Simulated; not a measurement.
# NbVN2: from a guess to a relaxed structure, part 3 of 3

Aim: relax a trial structure of NbVN2 and see where it ends.

DFT PBE, scalar-relativistic, plane waves, PAW. The steps go on from the part before.

### Step 4. Relaxation on the finer mesh

The end of the coarse run is made exact in the group found at a tolerance of 0.06 Å and reduced to its primitive cell.

input.yaml

```yaml
crystal:
  lattice:
    - [3.7036147016, 0.0, 0.0]
    - [-1.8518073508, 3.2074244174, 0.0]
    - [0.0, 0.0, 5.6552795879]
  atoms:
    - { symbol: Nb, position: [0.0, 0.0, 0.5] }
    - { symbol: V, position: [0.0, 0.0, 0.0], spin: 3.28 }
    - { symbol: "N", position: [0.3333333333, 0.6666666667, 0.5] }
    - { symbol: "N", position: [0.6666666667, 0.3333333333, 0.5] }
basis:
  ecutwfc: 420
kpoints:
  mp_grid: { grid: [12, 12, 8] }
hamiltonian:
  xc: pbe
scf:
  occupations: { method: gaussian, width: 0.1 }
output:
  forces: true
  stress: true
  eigenvalues: true
  populations: true
  write_density: true
  write_potential: true
  elf: true
  volumetric_format: npy
magnetization:
  spin_polarized: true
relax:
  adjacent_minimum: "off"
  f_tol: 0.01
  max_steps: 80
  cell: { stress_tol: 0.05 }
```

Started as:

```
$ dft run input.yaml --threads 1 --pin off --max-ram 2560MiB --backend cpu --events-out ev --progress --plain --runs-dir out
```

Output, shortened:

```text
Warning: where an SCF of this run starts from atoms to list the orders of its open shells, V (site 1, from 0) starts with 3.00 μB on its 3d shell, in the place of the 3.28 μB that the deck gives it: its open shells can hold no more by Hund's first rule. To start from spheres of the given [...]
Warning: RAYON_NUM_THREADS=1 ignored (pool sized by the plan → 1); use --threads N
[...]
Pseudopotentials: kind: paw
Pseudopotential: Nb, paw, valence charge 13, recommended cutoff 420 eV (normal), Nb.paw
Pseudopotential: V, paw, valence charge 13, recommended cutoff 420 eV (normal), V.paw
[...]
  cell:  # Å, volume = 66.9804 Å³
    - [3.701134993993845, 0.0, 0.0]
    - [-1.8505674969969226, 3.2052769276342357, 0.0]
    - [0.0, 0.0, 5.646081535846073]
  atoms:
    - { symbol: Nb, position: [3.033412557043772e-35, 0.0, 0.5] }
    - { symbol: V, position: [-7.014992542639973e-36, -4.0030664145655137e-35, 0.0] }
    - { symbol: N, position: [0.3333333333333333, 0.6666666666666667, 0.5] }
    - { symbol: N, position: [0.6666666666666667, 0.3333333333333333, 0.5] }
--- Löwdin populations: 4 sites ---
  site symbol       q [e]    m [muB]
     0     Nb     12.4315     0.0513
     1      V     12.4642     3.6879
     2      N      5.4530    -0.0259
     3      N      5.4530    -0.0259
  spilling = 0.005509 (of n_electrons = 36.000000)
```

Run time: 74 s. Hardware: 1 thread of Intel Xeon at 2.70GHz, shared host; peak memory 0.57 GiB.

Relaxation path:

```
step  E - E(step 1) (eV/cell)  largest force component (eV/Å)  pressure (GPa)  volume (Å³)
   1                   0.0000                          0.0000           -0.30        67.18
   2                  -0.0005                          0.0000           -0.01        66.98
   3                  -0.0002                          0.0000           -0.01        66.98
```

Step 1 is the start. Step 3 repeats the geometry before it on a plane-wave basis chosen anew for that cell, so its energy need not be comparable with the rows above.

|  | before | after | change |
| --- | --- | --- | --- |
| a (Å) | 3.704 | 3.701 | -0.1 % |
| b (Å) | 3.704 | 3.701 | -0.1 % |
| c (Å) | 5.655 | 5.646 | -0.2 % |
| volume (Å³/atom) | 16.79 | 16.75 | -0.3 % |
| shortest distance (Å) | 2.138 | 2.137 | -0.1 % |
| space group (0.01 Å) | P6/mmm | P6/mmm | same |

The run keeps the 24 symmetry operations of the start, so it could not have lowered the symmetry.

Site by site:

| atom | moment in the atom's sphere (μB) | Löwdin electrons |
| --- | --- | --- |
| Nb1 | 0.03 | 12.43 |
| V2 | 2.95 | 12.46 |
| N3 | -0.02 | 5.45 |
| N4 | -0.02 | 5.45 |

The Löwdin counts miss 0.20 of the 36 electrons, which the atomic orbitals do not span, so they are no charges.

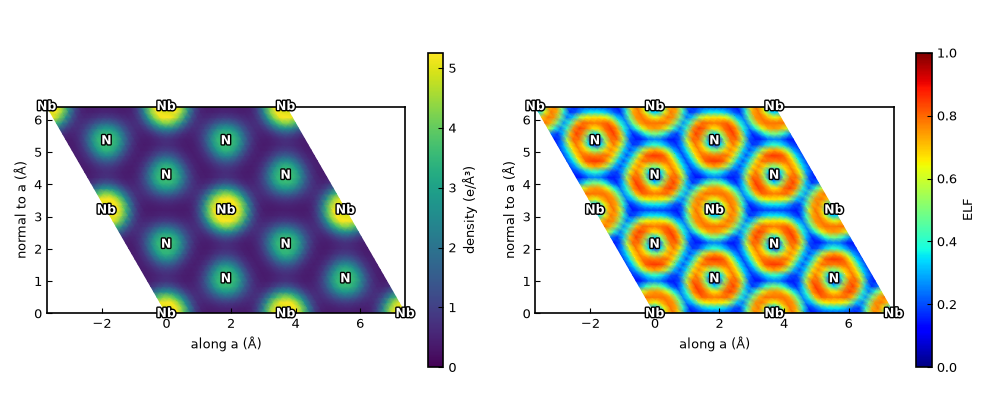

Density (left) and ELF (right) in a lattice plane of the grid's cell (edges 3.70 and 3.70 Å, at 0.500 of the third edge), which holds Nb and N. Only atoms in the plane are labelled. Both are smooth fields of the valence electrons: close to the nuclei they are not physical.

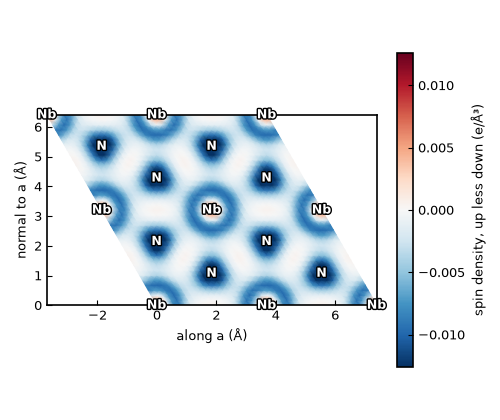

Spin density in a lattice plane of the grid's cell (edges 3.70 and 3.70 Å, at 0.500 of the third edge), which holds Nb and N.

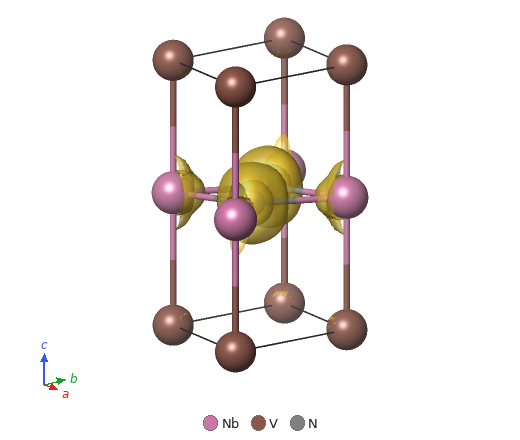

Surface of ELF = 0.75, drawn in one cell.

The highest ELF values outside the cores: 0.85 in the shell around N, 0.6 Å from N; 0.81 beside N, off the lines to its neighbours, 0.7 Å from N.

### Step 5. Results

This closing draws on all 3 parts. Changes of volume or cell count from the first structure of part 1.

| quantity | value |
| --- | --- |
| symmetry at the end (tolerance 0.05 Å) | space group P6/mmm (No. 191) |
| conventional cell | a = 3.701 Å, b = 3.701 Å, c = 5.646 Å, α = 90.00°, β = 90.00°, γ = 120.00° |
| volume | 16.75 Å³/atom |
| energy over the elements (uncorrected; H, N, O, F and Cl as molecules) | +1.51 eV/atom |
| gap on the mesh | none (metal) |
| total moment | 3.78 μB/cell |

What this shows: The space group P6/mmm (No. 191) is kept, and the volume per atom grows by 25.9 % from the first guess. The formation energy is positive, so the separate elements lie lower. No finished test with a distortion of lower symmetry is shown, so the end may be a saddle point. Other magnetic orders were not searched.
